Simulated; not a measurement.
# Density-of-states calculation of Ta$_{2}$Si

- system: Ta$_{2}$Si (disordered cell, 12 atoms in the cell)
- method: DFT PBE, scalar-relativistic, plane waves, PAW, no spin polarisation

It belongs to a series of runs on one base structure; here: atoms packed at random at 1.08 times the crystal's volume, relaxed. Figures and captions count atoms from 1; the log counts them from 0 in places.

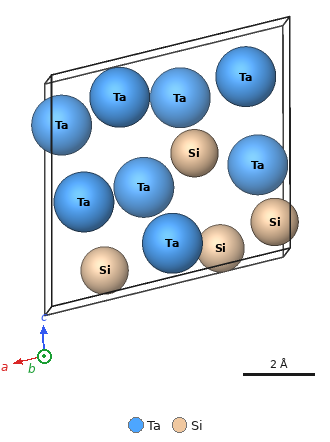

*The structure (spheres-only view of the cell of the calculation, seen at an oblique angle). An atom can appear more than once, as a periodic image.*

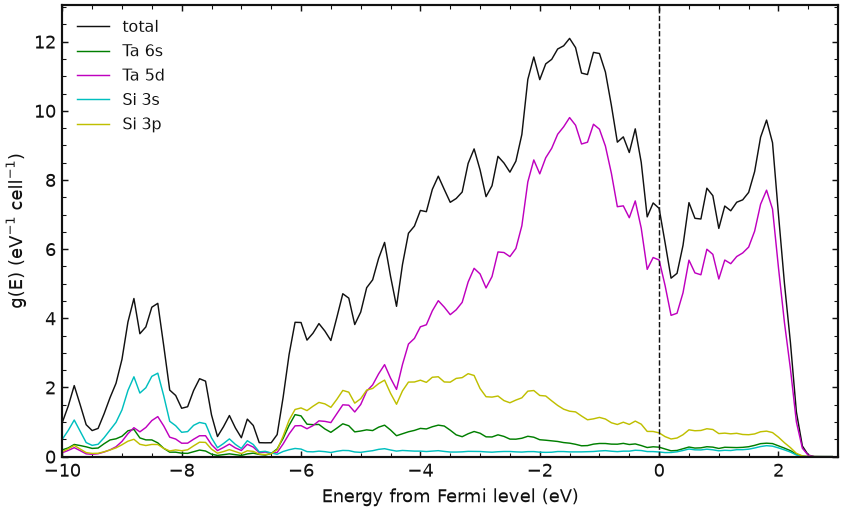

*Density of states (projected on Löwdin-orthogonalised atomic shells), with energies from the Fermi level.*

There are states at the Fermi level: a metal at this level of theory.

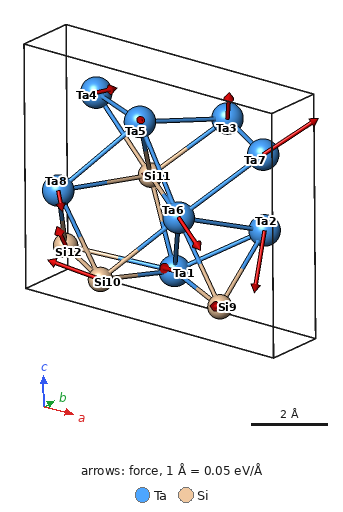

*Forces on the atoms as red arrows (ball-and-stick view of the cell of the calculation, seen slightly off an axis; atoms are numbered from 1 in the order of the input).*

The largest act on Ta2, Ta7 (0.09 eV/Å); Si10 (0.08 eV/Å); Ta6 (0.06 eV/Å); Ta3 (0.05 eV/Å), among others. The geometry is not a stationary point of this energy.

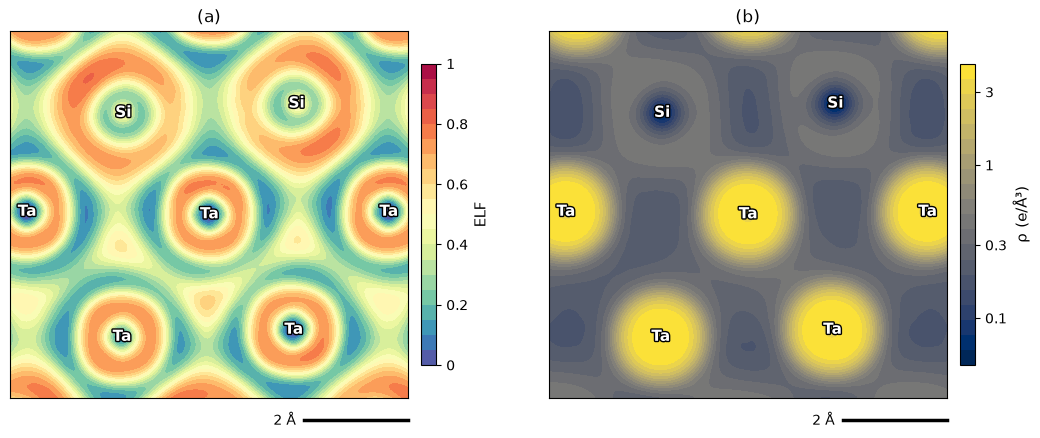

*(a) ELF; (b) valence charge density (pseudo) on the (010) plane of the calculation cell.*

Ta–Si (2.56 Å): ρ at the midpoint is about 0.41 e/Å³; the ELF is about 0.35 at the midpoint. Ta–Ta (2.75 Å): ρ at the midpoint is about 0.39 e/Å³; the ELF is about 0.35 at the midpoint (no localised pair between them). Ta–Si (2.66 Å): ρ at the midpoint is about 0.36 e/Å³; the ELF is about 0.40 at the midpoint. Ta–Si (2.71 Å): ρ at the midpoint is about 0.31 e/Å³; the ELF is about 0.30 at the midpoint. Ta–Si (2.73 Å): ρ at the midpoint is about 0.32 e/Å³; the ELF is about 0.40 at the midpoint. Away from the nuclei the density in this plane falls to 0.16 e/Å³ at its lowest. The ELF has a maximum of about 0.60 in the space between the atoms. The strong features right at Ta lie inside the PAW spheres (semicore, d or f shells) and say nothing about bonding. In a PAW calculation such maps are meaningful between the atoms, not at the nuclei.

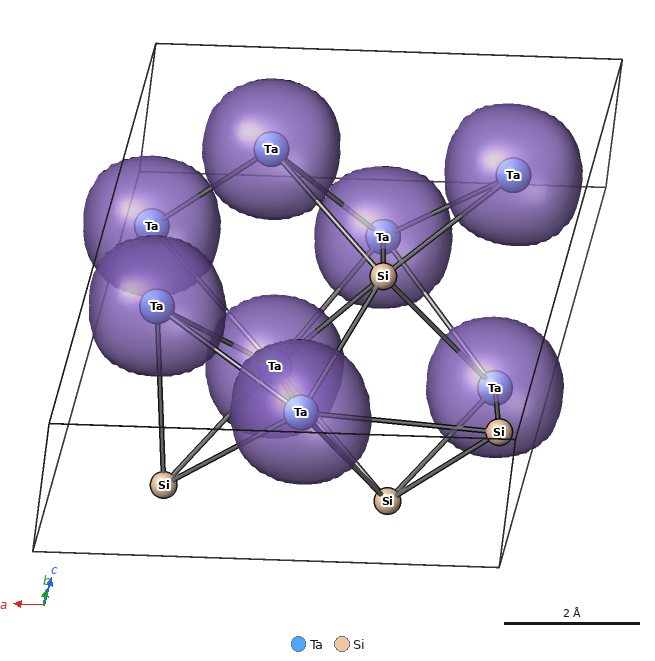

*Isosurface of the valence pseudo-density at 0.5 e/Å³ (purple), seen at an oblique angle. Sticks mark near contacts. The outline is the calculation cell.*

At this value the density breaks into separate islands; it holds about 60 % of the electrons treated as valence (semicore included). It is pinched off along the Si–Si (2.50 Å), Ta–Si (2.56 Å), Ta–Ta (2.75 Å) and Ta–Si (2.60 Å) contacts. On the grid the lowest density along these lines, outside the cores, is 0.38 e/Å³ (Si–Si, 2.50 Å), 0.4 e/Å³ (Ta–Si, 2.56 Å), 0.39 e/Å³ (Ta–Ta, 2.75 Å) and 0.4 e/Å³ (Ta–Si, 2.60 Å).

The input that produced these results follows, with the program's output.

## Input
```yaml
crystal:
  lattice:
    - [6.911432, -0.023788, -0.816187]
    - [0.106273, 4.522337, -0.12947]
    - [-0.833908, 0.007115, 6.515337]
  atoms:
    - { symbol: Ta, position: [0.4844621172, 0.6904896114, 0.1550061635] }
    - { symbol: Ta, position: [0.8547095354, 0.6626017861, 0.4280725122] }
    - { symbol: Ta, position: [0.7045909033, 0.6815242082, 0.8415260885] }
    - { symbol: Ta, position: [0.1755541113, 0.6753471743, 0.797317998] }
    - { symbol: Ta, position: [0.4360100485, 0.1793278567, 0.7915396474] }
    - { symbol: Ta, position: [0.5894248619, 0.1831883118, 0.4430229558] }
    - { symbol: Ta, position: [0.9337783304, 0.1777394796, 0.7991450559] }
    - { symbol: Ta, position: [0.1101306255, 0.1395243531, 0.4208691759] }
    - { symbol: Si, position: [0.754294836, 0.1774813887, 0.1258514673] }
    - { symbol: Si, position: [0.2687249909, 0.1947229254, 0.0980988544] }
    - { symbol: Si, position: [0.3914472164, 0.6796712945, 0.5209473747] }
    - { symbol: Si, position: [0.0542177602, 0.6326002934, 0.1407109688] }
basis:
  ecutwfc: 420
kpoints:
  mp_grid: { grid: [5, 7, 5] }
hamiltonian:
  xc: pbe
scf:
  occupations: { method: gaussian, width: 0.1 }
  n_extra_bands: 8
output:
  forces: true
  stress: true
  eigenvalues: true
  populations: true
  dos:
    method: { smearing: { sigma: 0.1, scheme: gaussian } }
    projected: true
    de: 0.02
  write_density: true
  write_potential: true
  elf: true
  volumetric_format: npy
```

Launched with:
```bash
dft run input.yaml --threads 2 --pin off --max-ram 5120MiB --backend cpu --events-out ev --progress --plain --runs-dir out
```

## Log
```
scf.n_extra_bands = 8 over 60 filled bands (N_el = 120.0): the run solves 68 bands
Engine: dft, x86_64-unknown-linux-gnu
Pseudopotentials: kind: paw
Pseudopotential: Ta, paw, valence charge 13, recommended cutoff 420 eV (normal), Ta.paw
Pseudopotential: Si, paw, valence charge 4, recommended cutoff 420 eV (normal), Si.paw
Functional definition: PBE
  parameter kappa = 0.804
  parameter beta = 0.06672455060314922
  exchange = pbe_x(kappa = kappa, mu = beta*pi^2/3)
  correlation = pbe_c(beta = beta)
Crystal: 12 atoms, lattice volume = 200.584 Å³
Basis set: ecut = 420 eV, 3919 PW (Γ), exchange–correlation on 96×64×90 points (8 copies of the dense FFT grid, shifted against one another)
Bands: 68, of which v1, the nominal top of the filled ones, is band 60 counted from 1 (59 counted from 0)
Symmetry: 1 space group operations
Space group: P1 (ITA 1), of the structure as read, at distance tolerance 5.9e-5 Å
k-points: 88 of 175 (time reversal used)
Non-local potential: Ta, projectors of the file, l = 0: 3, l = 1: 2, l = 2: 2, l = 3: 1
Non-local potential: Si, projectors of the file, l = 0: 2, l = 1: 2, l = 2: 2
PAW form: soft (Blöchl's): semilocal exchange-correlation on the pseudo side does not see the compensation charge
PAW one-centre angular grid: Ta, 590 points (default); XC on 64 Gauss nodes
PAW one-centre angular grid: Si, 110 points (default); XC on 64 Gauss nodes
Initial density: superposition of atomic densities (neutral atoms: chi_scale 0, normalization atom), corrected by the library's trained network
Initial wavefunctions: pseudopotential atomic-orbital guess
Functional: x = pbe(κ = 0.804, μ = 0.2195149727645171), c = pbe(β = 0.06672455060314922)
SCF iter   1: F=—  HF=-82003.538347 eV  |F-HF|=—  |Δ(HF+E_count)|=         —  Δρ=5.85e-3  dr2=2.08e-1  ethr=1.77e-3  ⟨swp⟩=6.9  Hψ=25079  notcnv=0
preconditioner: auto → Kerker (q_TF=auto, 2.504 Å⁻¹)  [metal: Δε(μ)=0.005 eV  Ē_g=4.661 eV  σ=0.100 eV  W_gap=0.03  n_scr=56 (ndim 8)  ℏωp=19.6 eV  f_vac=0.000  D(μ)=7.09/eV (n_scr^D=56)]
SCF iter   2: F=—  HF=-82003.520750 eV  |F-HF|=—  |Δ(HF+E_count)|=   1.76e-2  Δρ=3.19e-3  dr2=3.84e-2  ethr=1.73e-4  ⟨swp⟩=1.1  Hψ=7050  notcnv=0
SCF iter   3: F=—  HF=-82003.515987 eV  |F-HF|=—  |Δ(HF+E_count)|=   4.76e-3  Δρ=9.57e-4  dr2=4.67e-3  ethr=3.20e-5  ⟨swp⟩=2.0  Hψ=7278  notcnv=0
SCF iter   4: F=—  HF=-82003.515401 eV  |F-HF|=—  |Δ(HF+E_count)|=   5.87e-4  Δρ=2.19e-4  dr2=1.31e-4  ethr=3.89e-6  ⟨swp⟩=2.0  Hψ=7925  notcnv=0
SCF iter   5: F=—  HF=-82003.515387 eV  |F-HF|=—  |Δ(HF+E_count)|=   1.39e-5  Δρ=8.75e-5  dr2=2.38e-5  ethr=1.09e-7  ⟨swp⟩=2.0  Hψ=8290  notcnv=0
SCF iter   6: F=—  HF=-82003.515437 eV  |F-HF|=—  |Δ(HF+E_count)|=   5.03e-5  Δρ=1.89e-5  dr2=1.27e-6  ethr=1.98e-8  ⟨swp⟩=2.0  Hψ=8157  notcnv=0
SCF iter   7: F=—  HF=-82003.515437 eV  |F-HF|=—  |Δ(HF+E_count)|=   1.44e-7  Δρ=6.93e-6  dr2=2.84e-7  ethr=1.06e-9  ⟨swp⟩=2.0  Hψ=8068  notcnv=0
SCF iter   8: F=-82003.515437 eV  HF=-82003.515437 eV  |F-HF|=1.02e-8  |Δ(HF+E_count)|=   3.05e-8  Δρ=1.87e-6  dr2=1.37e-8  ethr=8.33e-11  ⟨swp⟩=15.3  Hψ=41255  notcnv=0
SCF 1 converged in 8 iterations: F = -82003.515437 eV  dr2 = 1.37e-8
  greatest PAW one-centre occupation: 0.999 electrons in one spin orbital (limit 2), on the Ta atom at site 3 (counted from 0), in its partial waves of l = 0
SCF converged after 8 iterations
Free energy (F): -82003.515437 eV
Harris-Foulkes:  -82003.515437 eV  (|F-HF|=1.02e-8)
Internal energy: -82003.479194 eV  (E = F + TS)
E sigma→0 (E₀):  -82003.497316 eV
Entropy (-TS):   -0.036243 eV (-3.020 meV/atom)
Fermi energy:    16.705345 eV
--- Per-component energies (eV) ---
  E_band       = -905.289926
  E_kinetic    = 3098.471099
  E_local      = -5625.562815  (includes V_loc(G=0)·N_el)
  E_nonlocal   = 218.694641
  E_hartree    = 2072.477943
  E_xc         = -1973.850123
  E_vxc        = -1826.783937  (∫ρ·V_xc dr)
  E_paw        = -69224.661510  (= ΣΔE_a)
  E_vpaw       = -915.065412  (= ΣTr[D̂ρ^β])
  E_aug_tail   = 0.001217  (compensation charges beyond the density's cutoff)
  E_ewald      = -10569.049646
  E_smearing   = -0.036243  (= −TS)
  E_closure    = 0.000000  (closes the sum)
  Σ components = -82003.515437   (vs F -82003.515437, Δ=0.00e0)
--- Forces (eV/Å), atoms counted from 1 ---
  atom   1  Ta    -0.02711015     0.03237923    -0.00375087
  atom   2  Ta     0.00061725    -0.02140516    -0.08248611
  atom   3  Ta     0.00340783    -0.02440139     0.04039652
  atom   4  Ta     0.02309623     0.02360401     0.00647119
  atom   5  Ta    -0.00096091     0.01336800     0.00367016
  atom   6  Ta     0.04175693    -0.02976515    -0.03435168
  atom   7  Ta     0.06311427     0.02959764     0.05542721
  atom   8  Ta     0.01069334    -0.00681452    -0.02716699
  atom   9  Si    -0.01704834     0.01271507    -0.00321893
  atom  10  Si    -0.07371532    -0.00749595     0.01643015
  atom  11  Si    -0.01275265    -0.00155708     0.00043042
  atom  12  Si    -0.01108803    -0.02022249     0.02809716
  max |Σ_I F_I| component: 5.18e-5 eV/Å
--- Stress (GPa, compression-positive) ---
       -0.151087       0.133608       0.175663
        0.133608       0.207918      -0.066251
        0.175663      -0.066251       0.216755
  P = ⅓ Tr σ = 0.0912 GPa (0.912 kbar)
--- Band table (eV; the first three rows and the last of 88) ---
  k-point 0: bands = ["-51.0852", "-50.8312", "-50.7997", "-50.7596", "-50.7329", "-50.7272", "-50.7033", "-50.6231", "-17.8009", "-17.7707", "-17.7271", "-17.6918", "-17.6595", "-17.5964", "-17.5916", "-17.5412", "-17.4998", "-17.4719", "-17.4072", "-17.3901", "-17.2959", "-17.2887", "-17.2647", "-17.2474", "-17.2012", "-17.1729", "-17.1389", "-17.0811", "-17.0248", "-16.9688", "-16.7732", "-16.7322", "5.3708", "8.2089", "8.2688", "8.9937", "10.4760", "11.9137", "12.0086", "12.1001", "12.3964", "12.5838", "12.7352", "13.0953", "13.4937", "13.7575", "14.1875", "14.7119", "14.7612", "14.8786", "14.9985", "15.0711", "15.2629", "15.3228", "15.4954", "15.7715", "15.8316", "15.9499", "16.0616", "16.3730", "16.5964", "16.9019", "17.1217", "17.4750", "17.9055", "18.3436", "18.7376", "18.7641"]
  k-point 1: bands = ["-51.0852", "-50.8293", "-50.8019", "-50.7595", "-50.7329", "-50.7278", "-50.7026", "-50.6229", "-17.7968", "-17.7876", "-17.7305", "-17.6997", "-17.6636", "-17.6317", "-17.5672", "-17.5375", "-17.5003", "-17.4711", "-17.3949", "-17.3364", "-17.3001", "-17.2851", "-17.2651", "-17.2482", "-17.1989", "-17.1772", "-17.1387", "-17.0768", "-17.0242", "-16.9657", "-16.7873", "-16.7544", "5.5052", "7.9248", "8.3086", "9.0195", "10.4940", "11.8230", "11.9717", "12.2534", "12.3434", "12.6503", "12.7670", "12.9861", "13.5425", "13.8212", "14.0792", "14.5264", "14.5959", "14.8369", "14.9231", "15.0946", "15.1553", "15.3027", "15.5298", "15.5382", "15.8088", "16.0801", "16.3529", "16.5998", "16.8633", "17.0214", "17.3775", "17.5393", "17.8023", "18.2209", "18.7745", "18.9172"]
  k-point 2: bands = ["-51.0852", "-50.8253", "-50.8064", "-50.7595", "-50.7329", "-50.7287", "-50.7017", "-50.6226", "-17.8226", "-17.7850", "-17.7324", "-17.7044", "-17.6726", "-17.6504", "-17.5627", "-17.5198", "-17.5025", "-17.4615", "-17.3990", "-17.3150", "-17.2907", "-17.2668", "-17.2608", "-17.2333", "-17.1916", "-17.1800", "-17.1261", "-17.0563", "-17.0237", "-16.9548", "-16.8655", "-16.7633", "5.7921", "7.4516", "8.3140", "9.0676", "10.6902", "11.5395", "11.8875", "12.1037", "12.5009", "12.7111", "12.8259", "13.2311", "13.5455", "13.7636", "13.9280", "14.0886", "14.4960", "14.7414", "14.8196", "15.0340", "15.1570", "15.2822", "15.4912", "15.6502", "16.0134", "16.1183", "16.3188", "16.6932", "16.9752", "17.2547", "17.6846", "17.9350", "18.2629", "18.4949", "18.7989", "18.9712"]
  k-point 87: bands = ["-51.0848", "-50.8243", "-50.8006", "-50.7631", "-50.7431", "-50.7191", "-50.7015", "-50.6258", "-17.7852", "-17.7628", "-17.7441", "-17.7126", "-17.6553", "-17.6434", "-17.6158", "-17.5334", "-17.5102", "-17.4619", "-17.4224", "-17.3708", "-17.3312", "-17.2911", "-17.2509", "-17.2217", "-17.1860", "-17.1389", "-17.0836", "-17.0651", "-17.0154", "-16.9404", "-16.8382", "-16.7636", "5.9900", "7.2120", "8.1977", "9.8566", "10.7372", "11.3693", "11.7387", "12.2324", "12.4475", "12.6854", "13.0111", "13.4014", "13.4966", "13.7614", "13.9955", "14.1424", "14.4410", "14.6559", "14.7892", "14.9610", "15.1057", "15.1526", "15.4173", "15.5415", "15.8829", "16.0252", "16.2334", "16.3659", "16.7671", "17.3922", "17.6291", "17.7839", "18.3332", "18.4501", "18.7265", "18.7756"]
--- Löwdin populations: 12 sites ---
  site symbol       q [e]
     0     Ta     12.8018
     1     Ta     12.7774
     2     Ta     12.7978
     3     Ta     12.8418
     4     Ta     12.7934
     5     Ta     12.7799
     6     Ta     12.8233
     7     Ta     12.7447
     8     Si      4.2078
     9     Si      4.2198
    10     Si      4.1979
    11     Si      4.0820
  spilling = 0.007769 (of n_electrons = 120.000000)
```

## File populations.tsv
```
# site	symbol	l	j	q
# orbitals = lowdin
# n_electrons = 120.000000
# spilling = 0.007769
0	Ta	0_5S	-	1.944091
0	Ta	0_6S	-	0.694850
0	Ta	1_5P	-	5.979853
0	Ta	2_5D	-	4.182960
1	Ta	0_5S	-	1.949535
1	Ta	0_6S	-	0.765590
1	Ta	1_5P	-	5.978988
1	Ta	2_5D	-	4.083262
2	Ta	0_5S	-	1.948435
2	Ta	0_6S	-	0.721273
2	Ta	1_5P	-	5.979937
2	Ta	2_5D	-	4.148173
3	Ta	0_5S	-	1.944223
3	Ta	0_6S	-	0.724529
3	Ta	1_5P	-	5.977430
3	Ta	2_5D	-	4.195639
4	Ta	0_5S	-	1.943568
4	Ta	0_6S	-	0.689130
4	Ta	1_5P	-	5.979501
4	Ta	2_5D	-	4.181175
5	Ta	0_5S	-	1.945599
5	Ta	0_6S	-	0.697884
5	Ta	1_5P	-	5.981870
5	Ta	2_5D	-	4.154582
6	Ta	0_5S	-	1.948796
6	Ta	0_6S	-	0.777788
6	Ta	1_5P	-	5.978426
6	Ta	2_5D	-	4.118255
7	Ta	0_5S	-	1.952263
7	Ta	0_6S	-	0.714838
7	Ta	1_5P	-	5.983377
7	Ta	2_5D	-	4.094220
8	Si	0_3S	-	1.263740
8	Si	1_3P	-	2.944089
9	Si	0_3S	-	1.212270
9	Si	1_3P	-	3.007552
10	Si	0_3S	-	1.261204
10	Si	1_3P	-	2.936743
11	Si	0_3S	-	1.274137
11	Si	1_3P	-	2.807888
```

## Results in brief

- outcome: converged
- electrons treated: 120
- free energy: −82003.5154 eV
- Fermi energy: 16.705 eV
- gap on the k-point mesh: none (metallic)
- pressure: 0.09 GPa
- largest force (length of the vector): 0.089 eV/Å
- hardware: 2 threads of Intel Xeon @ 2.50GHz (Skylake/Cascade Lake), 189 GiB of memory available, shared host
- wall time: 2.5 min (CPU time 4.8 min)
- peak memory: 1 GiB

Spin–orbit coupling is left out, which matters for Ta.
